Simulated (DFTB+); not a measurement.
Run report: Si3H6, geometry relaxation (part 1 of 2)

- system: Si3H6 (cyclo-(SiH2)3)
- method: GFN1-xTB, R-SCC, dispersion built in (DFTB+ 25.1)

The geometry comes from this level: GFN2-xTB.

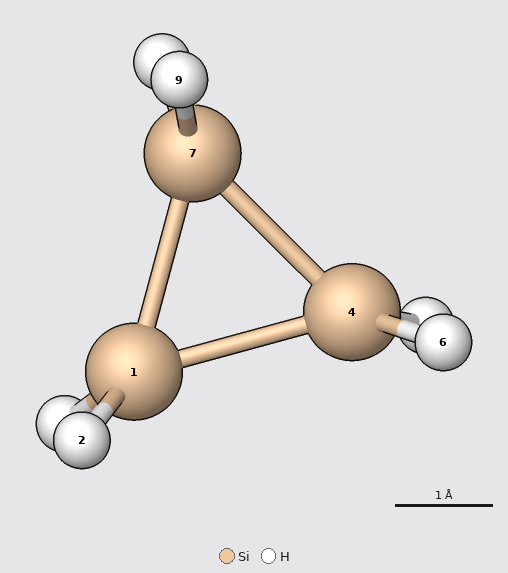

Fig. 1: The input geometry (ball-and-stick view, seen at a tilt; atoms are numbered from 1 in the order of the input). Bond lengths as drawn: H–Si 1.47 Å and Si–Si 2.34 Å.

The input (dftb_in.hsd)
```
Geometry {
  TypeNames {
    "Si" "H"
  }
  TypesAndCoordinates [Angstrom] {
    1 -1.134740 0.093590 0.729030
    2 -2.144300 -0.949710 0.933370
    2 -1.610690 1.252820 1.488970
    1 -0.009500 0.334880 -1.310440
    2 0.251600 1.656030 -1.889910
    2 -0.284950 -0.545230 -2.450430
    1 1.143480 -0.425770 0.580200
    2 2.167140 0.391340 1.238270
    2 1.621950 -1.807950 0.680950
  }
}
Driver = GeometryOptimisation {
  Optimiser = Rational {}
  MaxSteps = 200
  Convergence {
    GradElem = 0.001
  }
  AppendGeometries = Yes
}
Hamiltonian = xTB {
  Method = "GFN1-xTB"
  SCCTolerance = 1e-08
  Filling = Fermi {
    Temperature [Kelvin] = 300
  }
}
Analysis {
  PrintForces = Yes
}
Options {
  WriteResultsTag = Yes
}
ParserOptions {
  ParserVersion = 14
}
```

Hardware: 1 thread of Intel Xeon (Sapphire Rapids), 32 GiB of memory available, shared host.

Run as:
```bash
dftb+ > output.log
```

Log
```
|  DFTB+ development version (commit: a23bfb2)

Reading input file 'dftb_in.hsd'
Parser version: 14

--------------------------------------------------------------------------------

Processed input in HSD format written to 'dftb_pin.hsd'

Starting initialization...
--------------------------------------------------------------------------------
OpenMP threads:              1
Chosen random seed:          175097513
Current stacksize:           unlimited
Mode:                        Geometry optimisation relaxation
Self consistent charges:     Yes
SCC-tolerance:                 0.100000E-07
Max. scc iterations:                    100
Shell resolved Hubbard:      Yes
Spin polarisation:           No
Nr. of up electrons:             9.000000
Nr. of down electrons:           9.000000
Periodic boundaries:         No
Electronic solver:           Relatively robust
Mixer:                       Broyden mixer
Mixing parameter:                  0.200000
Nr. of chrg. vec. in memory:            100
Max. SCC-cycles:                        100
Max. nr. of geometry steps:             200
tblite library version:      0.3.0
-> parametrization:          GFN1-xTB
-> repulsion:                Yes
-> dispersion:               Yes
-> halogen bonding:          Yes
-> electrostatics:           Yes
   -> isotropic:             Yes
   -> anisotropic:           No
   -> third-order:           Yes
Electronic temperature:              0.950045E-03 H      0.258520E-01 eV
Initial charges:             Set automatically (system chrg:   0.000E+00)
Included shells:            Si:  s, p, d
                             H:  s, s2
Extra options:
                             Mulliken analysis
                             Force calculation
Force type                   original

--------------------------------------------------------------------------------

***  Geometry step: 0

 iSCC Total electronic   Diff electronic      SCC error
    1   -0.87637717E+01    0.00000000E+00    0.71525248E+00
    2   -0.87715204E+01   -0.87637717E+01    0.54810488E+00
    3   -0.87745406E+01   -0.77486652E-02    0.11130637E+00
    4   -0.87767684E+01   -0.30202021E-02    0.77235217E-02
    5   -0.87767948E+01   -0.22277483E-02    0.57957656E-02
    6   -0.87767983E+01   -0.26444539E-04    0.29694243E-03
    7   -0.87767984E+01   -0.35486852E-05    0.56638113E-04
    8   -0.87767984E+01   -0.15709613E-07    0.35357542E-05
    9   -0.87767984E+01   -0.87773522E-09    0.24206117E-05
   10   -0.87767984E+01   -0.14566126E-11    0.74226361E-06
   11   -0.87767984E+01   -0.52047255E-12    0.59062188E-07
   12   -0.87767984E+01   -0.11723955E-12    0.14264544E-07
   13   -0.87767984E+01    0.00000000E+00    0.59636749E-08

Total Energy:                       -8.6999648817 H         -236.7381 eV
Extrapolated to 0K:                 -8.6999648817 H         -236.7381 eV
Total Mermin free energy:           -8.6999648817 H         -236.7381 eV
Force related energy:               -8.6999648817 H         -236.7381 eV

total energy  -8.6999649E+00 H       energy change -8.6999649E+00 H
gradient norm  7.6355120E-03 H/a0    max. gradient  2.6486265E-03 H/a0
step length    0.0000000E+00 a0      max. step      0.0000000E+00 a0

--------------------------------------------------------------------------------

***  Geometry step: 1

 iSCC Total electronic   Diff electronic      SCC error
    1   -0.87767894E+01    0.00000000E+00    0.30574500E-03
    2   -0.87767894E+01    0.89420513E-05    0.23222804E-03
    3   -0.87767894E+01   -0.10589289E-08    0.58411032E-04
    4   -0.87767894E+01   -0.42002313E-09    0.18793614E-04
    5   -0.87767894E+01   -0.24194335E-09    0.33206100E-05
    6   -0.87767894E+01   -0.26886937E-10    0.15786502E-06
    7   -0.87767894E+01   -0.25188740E-11    0.11546713E-06
    8   -0.87767894E+01   -0.17763568E-14    0.25332777E-07
    9   -0.87767894E+01    0.35527137E-14    0.26112748E-08

Total Energy:                       -8.7000211638 H         -236.7396 eV
Extrapolated to 0K:                 -8.7000211638 H         -236.7396 eV
Total Mermin free energy:           -8.7000211638 H         -236.7396 eV
Force related energy:               -8.7000211638 H         -236.7396 eV

total energy  -8.7000212E+00 H       energy change -5.6282098E-05 H
gradient norm  7.1951882E-03 H/a0    max. gradient  2.6694597E-03 H/a0
step length    7.6355120E-03 a0      max. step      2.6486265E-03 a0

--------------------------------------------------------------------------------

***  Geometry step: 2

 iSCC Total electronic   Diff electronic      SCC error
    1   -0.87762137E+01    0.00000000E+00    0.67156583E-02
    2   -0.87762142E+01    0.57573240E-03    0.50494327E-02
    3   -0.87762146E+01   -0.52882636E-06    0.90718479E-03
    4   -0.87762147E+01   -0.40600511E-06    0.33305424E-03
    5   -0.87762147E+01   -0.46069612E-07    0.84555686E-04
    6   -0.87762147E+01   -0.59571974E-08    0.42498070E-04
    7   -0.87762147E+01   -0.55579008E-09    0.16087205E-05
    8   -0.87762147E+01   -0.46516568E-09    0.37301251E-06
    9   -0.87762147E+01   -0.24513724E-12    0.49598239E-07
   10   -0.87762147E+01   -0.71054274E-14    0.13296561E-07
   11   -0.87762147E+01    0.17763568E-14    0.35994221E-08

Total Energy:                       -8.7006309953 H         -236.7562 eV
Extrapolated to 0K:                 -8.7006309953 H         -236.7562 eV
Total Mermin free energy:           -8.7006309953 H         -236.7562 eV
Force related energy:               -8.7006309953 H         -236.7562 eV

total energy  -8.7006310E+00 H       energy change -6.0983155E-04 H
gradient norm  1.2818971E-02 H/a0    max. gradient  6.5193939E-03 H/a0
step length    1.3556754E-01 a0      max. step      4.9588452E-02 a0

--------------------------------------------------------------------------------

***  Geometry step: 3

 iSCC Total electronic   Diff electronic      SCC error
    1   -0.87755060E+01    0.00000000E+00    0.61179558E-02
    2   -0.87755063E+01    0.70867057E-03    0.45437678E-02
    3   -0.87755067E+01   -0.33328615E-06    0.30712479E-03
    4   -0.87755067E+01   -0.32122999E-06    0.88892851E-04
    5   -0.87755067E+01   -0.15929668E-07    0.56300252E-04
    6   -0.87755067E+01   -0.21949020E-09    0.17807250E-04
    7   -0.87755067E+01    0.43183235E-11    0.53517778E-06
    8   -0.87755067E+01   -0.79367624E-10    0.10028130E-06
    9   -0.87755067E+01   -0.14210855E-13    0.21343661E-07
   10   -0.87755067E+01   -0.17763568E-14    0.31265903E-08

Total Energy:                       -8.7008679011 H         -236.7627 eV
Extrapolated to 0K:                 -8.7008679011 H         -236.7627 eV
Total Mermin free energy:           -8.7008679011 H         -236.7627 eV
Force related energy:               -8.7008679011 H         -236.7627 eV

total energy  -8.7008679E+00 H       energy change -2.3690579E-04 H
gradient norm  1.3038778E-02 H/a0    max. gradient  7.0570106E-03 H/a0
step length    7.7238669E-02 a0      max. step      2.9657174E-02 a0

--------------------------------------------------------------------------------

***  Geometry step: 4

 iSCC Total electronic   Diff electronic      SCC error
    1   -0.87740754E+01    0.00000000E+00    0.10479608E-01
    2   -0.87740764E+01    0.14312444E-02    0.77831763E-02
    3   -0.87740773E+01   -0.92933509E-06    0.28487964E-03
    4   -0.87740773E+01   -0.93056286E-06    0.63569188E-04
    5   -0.87740773E+01   -0.38361041E-07    0.28621495E-04
    6   -0.87740773E+01   -0.87222674E-09    0.13745245E-04
    7   -0.87740773E+01   -0.89229957E-10    0.49513272E-06
    8   -0.87740773E+01   -0.33271164E-11    0.62987139E-07
    9   -0.87740773E+01   -0.12434498E-13    0.38485956E-07
   10   -0.87740773E+01    0.35527137E-14    0.23945899E-08

Total Energy:                       -8.7011091286 H         -236.7692 eV
Extrapolated to 0K:                 -8.7011091286 H         -236.7692 eV
Total Mermin free energy:           -8.7011091286 H         -236.7692 eV
Force related energy:               -8.7011091286 H         -236.7692 eV

total energy  -8.7011091E+00 H       energy change -2.4122752E-04 H
gradient norm  6.8476657E-03 H/a0    max. gradient  3.9924985E-03 H/a0
step length    1.0339588E-01 a0      max. step      4.0376449E-02 a0

--------------------------------------------------------------------------------

***  Geometry step: 5

 iSCC Total electronic   Diff electronic      SCC error
    1   -0.87737704E+01    0.00000000E+00    0.24620102E-02
    2   -0.87737704E+01    0.30696361E-03    0.18647828E-02
    3   -0.87737705E+01   -0.52487630E-07    0.17431855E-03
    4   -0.87737705E+01   -0.42450564E-07    0.79593103E-04
    5   -0.87737705E+01   -0.50803290E-08    0.14329409E-04
    6   -0.87737705E+01   -0.17372948E-09    0.74665242E-05
    7   -0.87737705E+01   -0.25918823E-10    0.56430414E-06
    8   -0.87737705E+01   -0.12672530E-10    0.11124687E-06
    9   -0.87737705E+01   -0.46185278E-13    0.53603448E-08

Total Energy:                       -8.7011507832 H         -236.7704 eV
Extrapolated to 0K:                 -8.7011507832 H         -236.7704 eV
Total Mermin free energy:           -8.7011507832 H         -236.7704 eV
Force related energy:               -8.7011507832 H         -236.7704 eV

total energy  -8.7011508E+00 H       energy change -4.1654592E-05 H
gradient norm  2.0217038E-03 H/a0    max. gradient  1.2753730E-03 H/a0
step length    1.4687772E-02 a0      max. step      5.0938196E-03 a0

--------------------------------------------------------------------------------

***  Geometry step: 6

 iSCC Total electronic   Diff electronic      SCC error
    1   -0.87738616E+01    0.00000000E+00    0.52333034E-03
    2   -0.87738616E+01   -0.91131018E-04    0.38552243E-03
    3   -0.87738616E+01   -0.70757729E-08    0.12847205E-03
    4   -0.87738616E+01   -0.68120976E-09    0.34053598E-04
    5   -0.87738616E+01   -0.19308910E-08    0.76205441E-05
    6   -0.87738616E+01   -0.11107559E-09    0.61313739E-06
    7   -0.87738616E+01   -0.42916781E-11    0.43413468E-06
    8   -0.87738616E+01   -0.23092639E-13    0.90760518E-07
    9   -0.87738616E+01   -0.19539925E-13    0.40561399E-08

Total Energy:                       -8.7011561152 H         -236.7705 eV
Extrapolated to 0K:                 -8.7011561152 H         -236.7705 eV
Total Mermin free energy:           -8.7011561152 H         -236.7705 eV
Force related energy:               -8.7011561152 H         -236.7705 eV

total energy  -8.7011561E+00 H       energy change -5.3319447E-06 H
gradient norm  4.5898574E-04 H/a0    max. gradient  2.0699435E-04 H/a0
step length    9.2742250E-03 a0      max. step      3.0681918E-03 a0

Geometry converged

--------------------------------------------------------------------------------
--------------------------------------------------------------------------------
Pre-SCC initialisation                 +       0.01 ( 14.1%)       0.02 (  8.8%)
SCC                                    +       0.06 ( 62.6%)       0.13 ( 78.2%)
Post-SCC processing                    +       0.02 ( 22.4%)       0.02 ( 12.9%)
--------------------------------------------------------------------------------
Missing                                +       0.00 (  0.9%)       0.00 (  0.0%)
Total                                  =       0.10 (100.0%)       0.17 (100.0%)
--------------------------------------------------------------------------------
```

The DFTB+ run behind this (9 atoms in its input) took 0.2 s of wall time on one thread of Intel Xeon Platinum 8488C (Sapphire Rapids). The machine was shared with other jobs.
